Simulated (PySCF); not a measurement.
**C6H6P (charge −1): density, localisation and related maps**

```xyz
13

C    -2.4160    0.4106   -1.0040
C    -1.4947   -0.3854   -0.4546
C    -0.1686   -0.0234   -0.0575
C     0.7261   -0.9342    0.5117
C     1.9575   -0.3777    0.8229
C     2.0283    0.9672    0.4981
P     0.5649    1.5826   -0.2048
H    -2.1979    1.4487   -1.1939
H    -3.4008    0.0571   -1.2766
H    -1.7514   -1.4314   -0.2767
H     0.4688   -1.9738    0.6876
H     2.7787   -0.9283    1.2709
H     2.9006    1.5885    0.6593
```

Geometry: GFN2-xTB.

Theory: PySCF, CAM-B3LYP/def2-SVPD, SCF density, gas phase.

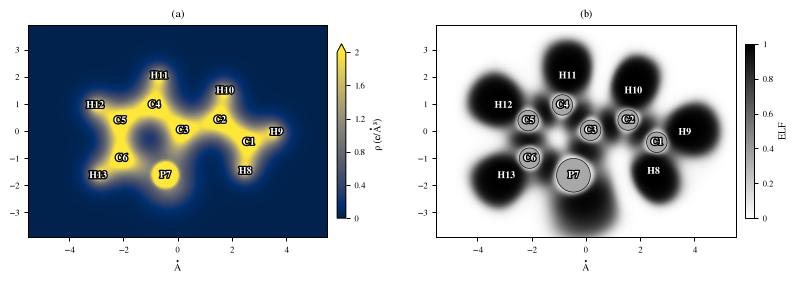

Figure 1. (a) total electron density; (b) electron localisation function on the molecular plane. Grey discs cover the atomic cores in the ELF map.

Interpret the plot.

Atoms in the plane: C, P and H.
C–C (1.34 Å): ρ is about 2.3 e/Å³ halfway; the ELF peaks at about 0.95 between the atoms: a multiple bond.
C–P (1.74 Å): the density is about 1.3 e/Å³ at the midpoint; the ELF peaks at about 0.95 between the atoms (a covalent bond).
C–H (1.08 Å): ρ is about 2 e/Å³ halfway; the ELF climbs to about 1 towards the hydrogen, as it does in any bond to H; an ordinary covalent bond to hydrogen.
C–C (1.39 Å): ρ at the midpoint is about 2.1 e/Å³; the ELF peaks at about 0.95 between the atoms; localised, covalent bonding.
C–C (1.43 Å): ρ at the midpoint is about 1.9 e/Å³; the ELF peaks at about 0.95 between the atoms: a covalent bond.
The ELF also peaks beside P7, away from the bonds: lone-pair regions.

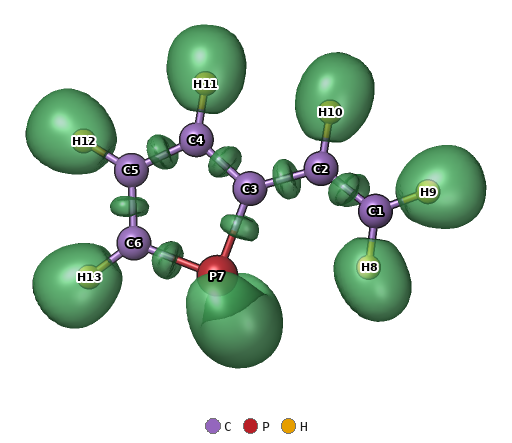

Figure 2. Isosurface of the ELF at 0.85 (green), seen at a tilt. Only the valence region is drawn (cores and ρ < 0.01 e/Å³ removed).

What do the ELF domains correspond to?

The surface consists of five regions between bonded C–C atoms (shared pairs), two regions between bonded C–P atoms (shared pairs), six regions around hydrogen nuclei and one lobe on P, pointing away from the bonds (lone pairs).

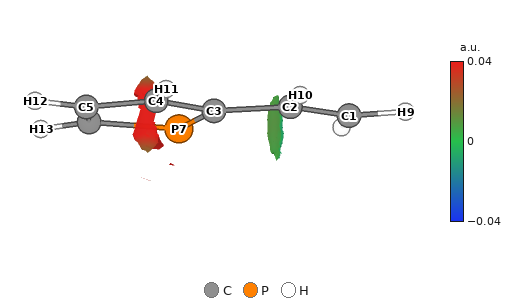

Figure 3. Non-covalent interaction (NCI) plot: the surface where the reduced density gradient is 0.6, for densities under 0.05 a.u., coloured by sign(λ₂)ρ; seen from one side.

Which non-covalent interactions does the plot reveal?

Between H8 and C1 on one side and P7 and C3 on the other: a weak contact, attractive (blue-green) on one side and crowded (olive to red) on the other; inside the ring or cage of C3, C4, C5, C6 and P7: steric crowding (red).

Cost: the TDDFT CAM-B3LYP/def2-SVPD run behind this (13 atoms in its input) needed 33 s of wall time on one thread of Arm Neoverse V2, with a peak memory of 0.87 GiB. The host was shared with other jobs, which can slow a run.
